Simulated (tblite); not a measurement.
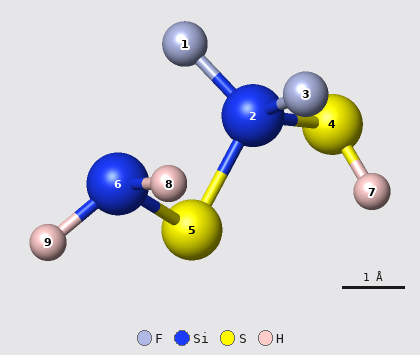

Figure 1. The starting structure (ball-and-stick view, seen at a tilt; atoms are numbered from 1 in the order of the input). Bond lengths as drawn: F–Si 1.60 to 1.62 Å, H–S 1.33 Å, H–Si 1.49 Å and S–Si 2.11 to 2.13 Å.

**Run report: Si₂H₃S₂F₂, geometry relaxation**

- system: Si₂H₃S₂F₂, multiplicity 2, SMILES F[Si](F)(S)S[SiH2]
- method: GFN2-xTB geometry optimisation, gas phase (tblite 0.8.0)

It belongs to a series of runs on one base structure; here: H removed from Si.

**The input**
```
{"job": {"kind": "relax", "xc": "GFN2-xTB", "basis": "xTB"}, "charge": 0, "multiplicity": 2}
F     -0.200200    -1.860400     1.108100
Si    -0.839000    -0.617100     0.298800
F     -1.396100     0.453700     1.344200
S     -2.413200    -1.289000    -0.957900
S      0.658800     0.269600    -0.899400
Si     1.961400     0.559900     0.755900
H     -2.596400    -0.113700    -1.558000
H      1.511400     1.765400     1.499900
H      3.327000     0.837700     0.228500
```

The first line tells a small driver script what to run in tblite; the rest is the geometry in Å.

Launch command:
```bash
OMP_NUM_THREADS=1 python <driver script> task.json out
```

**The program's output**
```
step      E/eV     max force
  0    -573.25926    1.584
  1    -573.31006    0.909
  2    -573.34551    0.427
  3    -573.35996    0.477
  4    -573.40208    0.450
  5    -573.41259    0.250
  6    -573.41639    0.164
  7    -573.41781    0.152
  8    -573.41968    0.179
  9    -573.42220    0.176
 10    -573.42466    0.188
 11    -573.42642    0.157
 12    -573.42747    0.089
 13    -573.42818    0.068
 14    -573.42888    0.074
 15    -573.42977    0.105
 16    -573.43097    0.116
 17    -573.43226    0.100
 18    -573.43309    0.059
 19    -573.43340    0.034
 20    -573.43352    0.036
 21    -573.43368    0.050
 22    -573.43395    0.061
 23    -573.43422    0.053
 24    -573.43439    0.038
 25    -573.43446    0.024
 26    -573.43455    0.032
 27    -573.43472    0.050
 28    -573.43506    0.065
 29    -573.43552    0.082
 30    -573.43589    0.062
 31    -573.43610    0.041
 32    -573.43626    0.039
 33    -573.43657    0.062
 34    -573.43724    0.102
 35    -573.43840    0.148
 36    -573.43970    0.152
 37    -573.44084    0.098
 38    -573.44159    0.053
 39    -573.44176    0.136
 40    -573.44222    0.083
 41    -573.44256    0.057
 42    -573.44299    0.071
 43    -573.44316    0.041
 44    -573.44342    0.033
 45    -573.44367    0.026
 46    -573.44378    0.053
 47    -573.44392    0.049
 48    -573.44433    0.044
 49    -573.44483    0.059
 50    -573.44535    0.047
 51    -573.44558    0.109
 52    -573.44584    0.051
 53    -573.44608    0.031
 54    -573.44628    0.045
 55    -573.44646    0.056
 56    -573.44671    0.052
 57    -573.44697    0.035
 58    -573.44740    0.051
 59    -573.44798    0.058
 60    -573.44831    0.049
 61    -573.44841    0.026
 62    -573.44846    0.026
 63    -573.44852    0.029
 64    -573.44865    0.041
 65    -573.44884    0.057
 66    -573.44905    0.058
 67    -573.44921    0.046
 68    -573.44932    0.031
 69    -573.44939    0.027
 70    -573.44946    0.027
 71    -573.44930    0.091
 72    -573.44953    0.024
 73    -573.44957    0.023
 74    -573.44950    0.108
 75    -573.44974    0.019
 76    -573.44981    0.017
 77    -573.44986    0.064
 78    -573.44995    0.009
```

**Trajectory as extended XYZ (Å, eV, eV/Å), 24 of the 79 frames kept, from step=0 to step=78**
```
9
Properties=species:S:1:pos:R:3:forces:R:3 step=0 energy=-573.25926
F    -0.2002   -1.8604    1.1081   -0.4750   0.6500  -0.1150
Si   -0.8390   -0.6171    0.2988    0.0020  -0.5690  -0.4010
F    -1.3961    0.4537    1.3442    0.1210  -0.1970   0.2560
S    -2.4132   -1.2890   -0.9579   -0.1310  -0.0120   0.0980
S     0.6588    0.2696   -0.8994   -0.1030   0.0230  -0.3540
Si    1.9614    0.5599    0.7559    1.1400   0.9440   0.5630
H    -2.5964   -0.1137   -1.5580    0.0390  -0.1120   0.0490
H     1.5114    1.7654    1.4999   -0.0020  -0.4560  -0.1780
H     3.3270    0.8377    0.2285   -0.5900  -0.2720   0.0830
9
Properties=species:S:1:pos:R:3:forces:R:3 step=3 energy=-573.35996
F    -0.2264   -1.8305    1.1107   -0.1810   0.1030   0.1480
Si   -0.8439   -0.6273    0.2695   -0.0330   0.1960  -0.2520
F    -1.3827    0.4300    1.3538    0.1640  -0.3020   0.0320
S    -2.4275   -1.2934   -0.9537   -0.2430  -0.1010  -0.0190
S     0.6627    0.2723   -0.9058    0.2710   0.0740   0.2150
Si    2.0089    0.6041    0.7793   -0.1840  -0.0970  -0.0560
H    -2.5939   -0.1207   -1.5553   -0.0030  -0.0550  -0.0110
H     1.5064    1.7478    1.4967   -0.1850   0.2060   0.2110
H     3.3099    0.8237    0.2248    0.3940  -0.0230  -0.2680
9
Properties=species:S:1:pos:R:3:forces:R:3 step=7 energy=-573.41781
F    -0.2775   -1.7915    1.1308   -0.0240  -0.1010   0.0200
Si   -0.8504   -0.6205    0.2159    0.0300  -0.0160   0.0280
F    -1.3505    0.3727    1.3695   -0.0040   0.0300   0.0100
S    -2.4733   -1.3079   -0.9517    0.0050   0.0490   0.0250
S     0.7071    0.2869   -0.8876    0.0180  -0.0100  -0.0120
Si    2.0363    0.6339    0.7937    0.0670   0.0900   0.0450
H    -2.5979   -0.1362   -1.5606   -0.1020  -0.0280  -0.1090
H     1.4769    1.7613    1.5249    0.0400  -0.0220   0.0130
H     3.3430    0.8073    0.1851   -0.0300   0.0080  -0.0190
9
Properties=species:S:1:pos:R:3:forces:R:3 step=10 energy=-573.42466
F    -0.2918   -1.8118    1.1365   -0.0460   0.0170  -0.0560
Si   -0.8419   -0.6256    0.2222    0.0050   0.0640  -0.0430
F    -1.3470    0.3729    1.3734    0.0570  -0.0430  -0.0480
S    -2.4800   -1.2973   -0.9462    0.0440   0.0300   0.0450
S     0.7240    0.2881   -0.8838   -0.1180  -0.0980   0.1090
Si    2.0486    0.6481    0.7990    0.0360   0.0860   0.0360
H    -2.6263   -0.1460   -1.5911   -0.0180  -0.0340  -0.0320
H     1.4794    1.7682    1.5392    0.0770  -0.0560  -0.0290
H     3.3484    0.8094    0.1708   -0.0380   0.0320   0.0180
9
Properties=species:S:1:pos:R:3:forces:R:3 step=14 energy=-573.42888
F    -0.3098   -1.8200    1.1305   -0.0160  -0.0280  -0.0310
Si   -0.8407   -0.6243    0.2196   -0.0640  -0.0130   0.0180
F    -1.3362    0.3690    1.3738    0.0060   0.0510   0.0490
S    -2.4824   -1.2892   -0.9382   -0.0550  -0.0430  -0.0250
S     0.7258    0.2780   -0.8671    0.0530   0.0070  -0.0300
Si    2.0607    0.6624    0.8048    0.0020  -0.0470   0.0070
H    -2.6444   -0.1580   -1.6137    0.0290  -0.0130   0.0000
H     1.4898    1.7712    1.5485    0.0350   0.0360   0.0160
H     3.3505    0.8171    0.1618    0.0110   0.0500  -0.0040
9
Properties=species:S:1:pos:R:3:forces:R:3 step=17 energy=-573.43226
F    -0.3308   -1.8339    1.1117   -0.0170  -0.0490   0.0290
Si   -0.8559   -0.6221    0.2214    0.0220   0.0320   0.0120
F    -1.3222    0.3779    1.3828   -0.0200   0.0080   0.0300
S    -2.4944   -1.2910   -0.9352   -0.0760  -0.0340  -0.0260
S     0.7318    0.2638   -0.8512    0.0060   0.0180  -0.0930
Si    2.0695    0.6622    0.8105    0.0540   0.0540   0.0650
H    -2.6522   -0.1739   -1.6341    0.0350   0.0000   0.0010
H     1.5135    1.7822    1.5593    0.0460  -0.0520  -0.0390
H     3.3541    0.8407    0.1549   -0.0500   0.0220   0.0200
9
Properties=species:S:1:pos:R:3:forces:R:3 step=20 energy=-573.43352
F    -0.3412   -1.8402    1.1069   -0.0270  -0.0020   0.0110
Si   -0.8601   -0.6201    0.2216    0.0150  -0.0060  -0.0060
F    -1.3182    0.3801    1.3881   -0.0120  -0.0230  -0.0080
S    -2.5039   -1.2936   -0.9350    0.0080   0.0190   0.0290
S     0.7352    0.2604   -0.8508   -0.0060   0.0080   0.0010
Si    2.0760    0.6646    0.8156   -0.0120  -0.0180  -0.0190
H    -2.6516   -0.1798   -1.6409    0.0250   0.0000  -0.0070
H     1.5242    1.7838    1.5614    0.0080   0.0010   0.0000
H     3.3531    0.8508    0.1531    0.0030   0.0210  -0.0010
9
Properties=species:S:1:pos:R:3:forces:R:3 step=24 energy=-573.43439
F    -0.3576   -1.8470    1.1085    0.0120  -0.0010   0.0060
Si   -0.8579   -0.6208    0.2211   -0.0260  -0.0240   0.0140
F    -1.3205    0.3743    1.3893    0.0030   0.0080   0.0050
S    -2.5093   -1.2886   -0.9255   -0.0040   0.0140  -0.0050
S     0.7349    0.2613   -0.8525   -0.0020   0.0000   0.0130
Si    2.0776    0.6615    0.8136    0.0010  -0.0010  -0.0190
H    -2.6409   -0.1839   -1.6483    0.0190   0.0010  -0.0110
H     1.5353    1.7834    1.5618   -0.0160   0.0000   0.0110
H     3.3520    0.8659    0.1519    0.0140   0.0030  -0.0140
9
Properties=species:S:1:pos:R:3:forces:R:3 step=27 energy=-573.43472
F    -0.3625   -1.8516    1.1091    0.0120  -0.0080   0.0150
Si   -0.8615   -0.6240    0.2238    0.0210   0.0250   0.0050
F    -1.3194    0.3745    1.3911    0.0020  -0.0020   0.0070
S    -2.5133   -1.2847   -0.9230   -0.0270  -0.0130  -0.0120
S     0.7341    0.2597   -0.8488   -0.0370  -0.0180  -0.0010
Si    2.0797    0.6619    0.8109    0.0240   0.0390   0.0190
H    -2.6359   -0.1863   -1.6559    0.0240   0.0140  -0.0140
H     1.5382    1.7833    1.5648   -0.0020  -0.0340  -0.0130
H     3.3541    0.8731    0.1481   -0.0150  -0.0030  -0.0050
9
Properties=species:S:1:pos:R:3:forces:R:3 step=31 energy=-573.43610
F    -0.3763   -1.8650    1.1236    0.0000   0.0130  -0.0090
Si   -0.8713   -0.6365    0.2358    0.0100   0.0270   0.0060
F    -1.3211    0.3686    1.4001   -0.0030  -0.0070   0.0320
S    -2.5350   -1.2674   -0.9145    0.0230   0.0120   0.0000
S     0.7174    0.2549   -0.8407    0.0100  -0.0190  -0.0090
Si    2.0901    0.6684    0.7972   -0.0090  -0.0160   0.0160
H    -2.5894   -0.1868   -1.6827    0.0110  -0.0070  -0.0110
H     1.5405    1.7696    1.5703   -0.0120  -0.0010   0.0030
H     3.3586    0.9001    0.1309   -0.0300  -0.0030  -0.0280
9
Properties=species:S:1:pos:R:3:forces:R:3 step=34 energy=-573.43724
F    -0.3834   -1.8668    1.1298    0.0060   0.0210  -0.0190
Si   -0.8724   -0.6336    0.2438   -0.0800  -0.0530   0.0270
F    -1.3236    0.3622    1.4152    0.0090   0.0150   0.0300
S    -2.5401   -1.2551   -0.9100    0.0540   0.0400   0.0110
S     0.7101    0.2468   -0.8407    0.0960   0.0270   0.0230
Si    2.0932    0.6674    0.7952   -0.0460  -0.0630  -0.0570
H    -2.5576   -0.1881   -1.6993   -0.0010  -0.0200  -0.0130
H     1.5377    1.7598    1.5724   -0.0290   0.0320   0.0280
H     3.3498    0.9135    0.1135   -0.0090   0.0010  -0.0300
9
Properties=species:S:1:pos:R:3:forces:R:3 step=37 energy=-573.44084
F    -0.4011   -1.8754    1.1451    0.0010  -0.0060   0.0110
Si   -0.8887   -0.6284    0.2794   -0.0370  -0.0320   0.0010
F    -1.3265    0.3490    1.4716    0.0340   0.0140  -0.0060
S    -2.5508   -1.2061   -0.8992   -0.0040   0.0640  -0.0380
S     0.6965    0.2167   -0.8293    0.0630   0.0520   0.0540
Si    2.0992    0.6611    0.7818   -0.0280   0.0050  -0.0620
H    -2.4582   -0.1987   -1.7631   -0.0020  -0.0680   0.0320
H     1.5248    1.7300    1.5855    0.0100  -0.0270  -0.0150
H     3.3183    0.9578    0.0481   -0.0370  -0.0020   0.0240
9
Properties=species:S:1:pos:R:3:forces:R:3 step=41 energy=-573.44256
F    -0.4236   -1.8895    1.1538   -0.0050  -0.0030   0.0030
Si   -0.9010   -0.6339    0.2946    0.0310   0.0190  -0.0090
F    -1.3207    0.3429    1.4936    0.0270   0.0040  -0.0090
S    -2.5682   -1.1743   -0.8927   -0.0140   0.0090  -0.0020
S     0.6913    0.2082   -0.8143   -0.0500   0.0040  -0.0270
Si    2.1062    0.6631    0.7687    0.0170  -0.0030   0.0350
H    -2.4087   -0.2162   -1.7978    0.0080  -0.0230   0.0020
H     1.5317    1.7138    1.5928   -0.0060  -0.0050   0.0050
H     3.3064    0.9917    0.0212   -0.0080  -0.0020   0.0010
9
Properties=species:S:1:pos:R:3:forces:R:3 step=44 energy=-573.44342
F    -0.4471   -1.9002    1.1626    0.0030   0.0020  -0.0140
Si   -0.9087   -0.6337    0.3092   -0.0190  -0.0180   0.0000
F    -1.3130    0.3349    1.5193    0.0210   0.0200  -0.0050
S    -2.5835   -1.1387   -0.8858    0.0050   0.0020   0.0290
S     0.6800    0.1986   -0.8066    0.0050   0.0200  -0.0150
Si    2.1142    0.6612    0.7615   -0.0160  -0.0190  -0.0080
H    -2.3515   -0.2374   -1.8313    0.0060  -0.0110  -0.0110
H     1.5350    1.6957    1.6005   -0.0180   0.0080   0.0270
H     3.2882    1.0256   -0.0093    0.0130  -0.0050  -0.0030
9
Properties=species:S:1:pos:R:3:forces:R:3 step=47 energy=-573.44392
F    -0.4656   -1.9104    1.1677    0.0070  -0.0020  -0.0160
Si   -0.9167   -0.6360    0.3204    0.0210   0.0270  -0.0040
F    -1.3008    0.3327    1.5367    0.0090   0.0120  -0.0010
S    -2.5966   -1.1064   -0.8786   -0.0250  -0.0240   0.0350
S     0.6702    0.1954   -0.8011    0.0030   0.0010  -0.0050
Si    2.1185    0.6587    0.7542   -0.0230   0.0270  -0.0040
H    -2.3068   -0.2609   -1.8578    0.0130   0.0030  -0.0210
H     1.5365    1.6809    1.6103    0.0000  -0.0280   0.0040
H     3.2748    1.0519   -0.0319   -0.0050  -0.0160   0.0130
9
Properties=species:S:1:pos:R:3:forces:R:3 step=51 energy=-573.44558
F    -0.4719   -1.9115    1.1549    0.0210   0.0240  -0.0050
Si   -0.9143   -0.6223    0.3243    0.0000   0.0060  -0.0010
F    -1.2587    0.3495    1.5494   -0.0120  -0.0090   0.0120
S    -2.6138   -1.0683   -0.8543   -0.0460  -0.0510   0.0850
S     0.6592    0.2098   -0.8131   -0.0070  -0.0110  -0.0160
Si    2.1015    0.6583    0.7483    0.0140  -0.0300  -0.0090
H    -2.2583   -0.3141   -1.8804    0.0140   0.0450  -0.0930
H     1.5195    1.6503    1.6351   -0.0100   0.0110   0.0090
H     3.2503    1.0544   -0.0442    0.0260   0.0140   0.0180
9
Properties=species:S:1:pos:R:3:forces:R:3 step=54 energy=-573.44628
F    -0.4648   -1.9071    1.1493    0.0240   0.0120   0.0120
Si   -0.9134   -0.6194    0.3207   -0.0120  -0.0050  -0.0120
F    -1.2621    0.3512    1.5455   -0.0060  -0.0050   0.0110
S    -2.6150   -1.0790   -0.8507    0.0060   0.0390  -0.0210
S     0.6619    0.2087   -0.8171   -0.0010   0.0060  -0.0080
Si    2.1007    0.6578    0.7488   -0.0050  -0.0080   0.0210
H    -2.2715   -0.3098   -1.8778   -0.0260  -0.0340   0.0100
H     1.5201    1.6546    1.6349    0.0020  -0.0180  -0.0210
H     3.2578    1.0490   -0.0338    0.0200   0.0120   0.0090
9
Properties=species:S:1:pos:R:3:forces:R:3 step=58 energy=-573.44740
F    -0.4347   -1.8904    1.1412    0.0090   0.0200  -0.0060
Si   -0.9052   -0.6118    0.3092    0.0160   0.0270   0.0170
F    -1.2525    0.3603    1.5344    0.0010  -0.0200  -0.0040
S    -2.6219   -1.0797   -0.8342   -0.0270  -0.0040  -0.0110
S     0.6616    0.2262   -0.8363    0.0060   0.0030   0.0360
Si    2.0883    0.6527    0.7508    0.0340  -0.0230  -0.0300
H    -2.2981   -0.3262   -1.8770   -0.0030  -0.0080  -0.0110
H     1.5048    1.6464    1.6366   -0.0010   0.0020  -0.0160
H     3.2713    1.0284   -0.0048   -0.0340   0.0040   0.0250
9
Properties=species:S:1:pos:R:3:forces:R:3 step=61 energy=-573.44841
F    -0.4261   -1.8796    1.1375   -0.0030  -0.0030  -0.0190
Si   -0.9079   -0.6005    0.3118    0.0040   0.0110   0.0030
F    -1.2363    0.3600    1.5501   -0.0250   0.0050  -0.0010
S    -2.6386   -1.0484   -0.8223   -0.0050  -0.0010   0.0090
S     0.6568    0.2321   -0.8390    0.0030  -0.0010   0.0040
Si    2.0867    0.6378    0.7485    0.0160   0.0040  -0.0090
H    -2.2810   -0.3644   -1.9021    0.0080  -0.0090   0.0080
H     1.4992    1.6258    1.6376   -0.0050  -0.0020   0.0080
H     3.2608    1.0431   -0.0022    0.0060  -0.0030  -0.0030
9
Properties=species:S:1:pos:R:3:forces:R:3 step=64 energy=-573.44865
F    -0.4318   -1.8818    1.1317    0.0040  -0.0030  -0.0020
Si   -0.9102   -0.5963    0.3142   -0.0160  -0.0070  -0.0060
F    -1.2354    0.3614    1.5551   -0.0220   0.0020   0.0010
S    -2.6434   -1.0410   -0.8186    0.0220   0.0300  -0.0170
S     0.6559    0.2309   -0.8373    0.0060   0.0070  -0.0050
Si    2.0895    0.6369    0.7467   -0.0090   0.0190   0.0190
H    -2.2696   -0.3756   -1.9063   -0.0120  -0.0270   0.0290
H     1.5008    1.6212    1.6415    0.0050  -0.0210  -0.0080
H     3.2577    1.0503   -0.0068    0.0220   0.0010  -0.0120
9
Properties=species:S:1:pos:R:3:forces:R:3 step=68 energy=-573.44932
F    -0.4307   -1.8790    1.1214    0.0030   0.0050   0.0060
Si   -0.9138   -0.5860    0.3177    0.0000   0.0000  -0.0010
F    -1.2435    0.3605    1.5657    0.0010  -0.0040  -0.0010
S    -2.6579   -1.0091   -0.8046    0.0080   0.0140  -0.0260
S     0.6540    0.2382   -0.8353   -0.0070   0.0000  -0.0050
Si    2.0987    0.6341    0.7417   -0.0040  -0.0010  -0.0060
H    -2.2510   -0.4156   -1.9207   -0.0080  -0.0160   0.0170
H     1.4960    1.5983    1.6466    0.0120   0.0050   0.0160
H     3.2617    1.0645   -0.0126   -0.0040  -0.0020  -0.0010
9
Properties=species:S:1:pos:R:3:forces:R:3 step=71 energy=-573.44930
F    -0.4343   -1.8763    1.1108    0.0030   0.0120   0.0000
Si   -0.9169   -0.5734    0.3209   -0.0030   0.0030   0.0030
F    -1.2271    0.3647    1.5796   -0.0110  -0.0100   0.0010
S    -2.6758   -0.9635   -0.7900    0.0320   0.0310  -0.0790
S     0.6463    0.2518   -0.8369   -0.0030  -0.0130  -0.0100
Si    2.0995    0.6262    0.7376   -0.0010   0.0140  -0.0170
H    -2.2219   -0.4756   -1.9420   -0.0310  -0.0340   0.0740
H     1.4930    1.5704    1.6610    0.0200   0.0020   0.0200
H     3.2507    1.0817   -0.0210   -0.0050  -0.0060   0.0080
9
Properties=species:S:1:pos:R:3:forces:R:3 step=75 energy=-573.44974
F    -0.4367   -1.8765    1.1096    0.0070   0.0040   0.0080
Si   -0.9184   -0.5732    0.3207   -0.0060   0.0000  -0.0040
F    -1.2330    0.3631    1.5794   -0.0060  -0.0040   0.0020
S    -2.6751   -0.9657   -0.7929   -0.0040  -0.0040   0.0060
S     0.6466    0.2493   -0.8363    0.0010   0.0000  -0.0040
Si    2.1012    0.6283    0.7363   -0.0110   0.0120   0.0000
H    -2.2241   -0.4754   -1.9395    0.0030   0.0020  -0.0140
H     1.5005    1.5729    1.6642    0.0170  -0.0060   0.0060
H     3.2524    1.0832   -0.0216   -0.0010  -0.0040  -0.0010
9
Properties=species:S:1:pos:R:3:forces:R:3 step=78 energy=-573.44995
F    -0.4392   -1.8744    1.1068    0.0050   0.0020   0.0040
Si   -0.9223   -0.5682    0.3230   -0.0030   0.0000  -0.0030
F    -1.2353    0.3609    1.5870   -0.0040   0.0010  -0.0020
S    -2.6824   -0.9452   -0.7907   -0.0010  -0.0040   0.0040
S     0.6425    0.2521   -0.8364    0.0000   0.0080   0.0040
Si    2.1030    0.6283    0.7314   -0.0030   0.0010   0.0050
H    -2.2110   -0.5020   -1.9486    0.0020   0.0000  -0.0070
H     1.5090    1.5612    1.6750    0.0080  -0.0040   0.0010
H     3.2493    1.0933   -0.0276   -0.0020  -0.0030  -0.0050
```

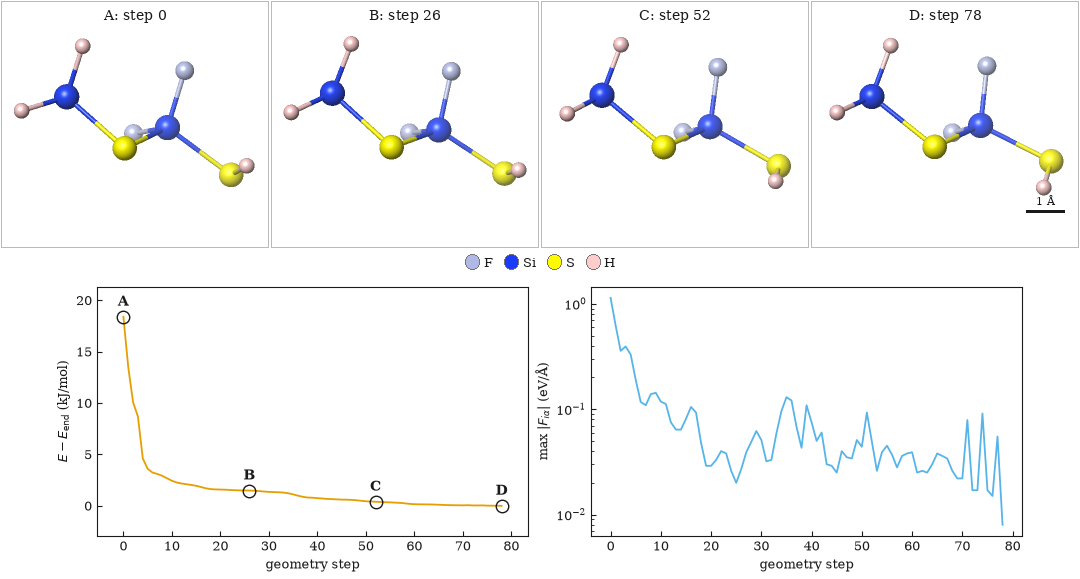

Figure 2. Frames of the relaxation (ball-and-stick view, seen at a tilt) above the curves, on which the letters mark them (steps are counted from 0).

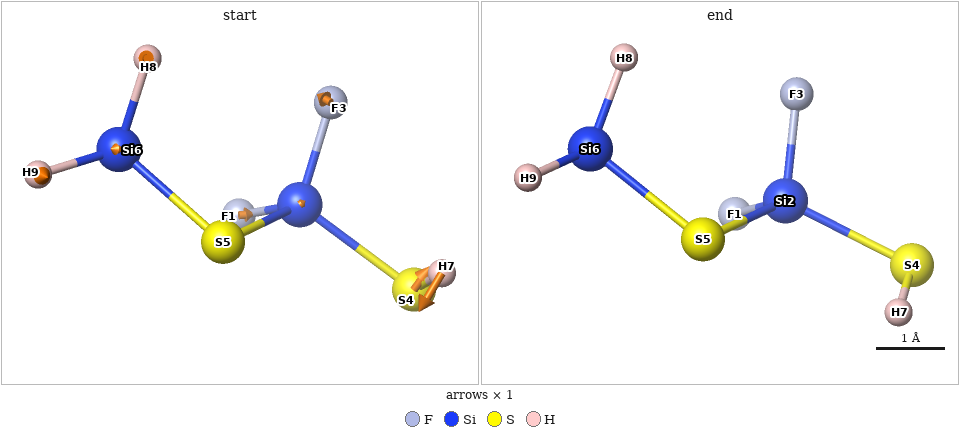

Figure 3. Before (left) and after (right) the relaxation, at one scale (ball-and-stick view, seen at a tilt). The orange arrows give the displacements, at true length. H7 moves most after the best rigid fit: 0.68 Å. By element the largest moves are H 0.68 Å, S 0.47 Å, F 0.30 Å, Si 0.16 Å. Distances before and after: S5–Si6 2.126 → 2.175 Å, Si6–H8 1.486 → 1.454 Å, F1–Si2 1.615 → 1.598 Å, Si2–S4 2.123 → 2.117 Å. Among the angles that change: F1–Si2–F3 109.0° → 98.4°, H8–Si6–H9 107.7° → 117.2°, Si2–S5–Si6 92.9° → 99.7°. Over 78 geometry steps the energy falls by 18.4 kJ/mol. The largest force component goes from 1.1 to 0.008 eV/Å. (Atoms are counted from 1 in the order of the input.)

**Results in brief**

- outcome: converged
- total energy: −573.4500 eV
- hardware: 1 CPU thread, shared host
- wall time: 0.56 s
- peak memory: 0.18 GiB

Hardware used: one thread of Arm Neoverse V1. The machine was shared with other jobs.
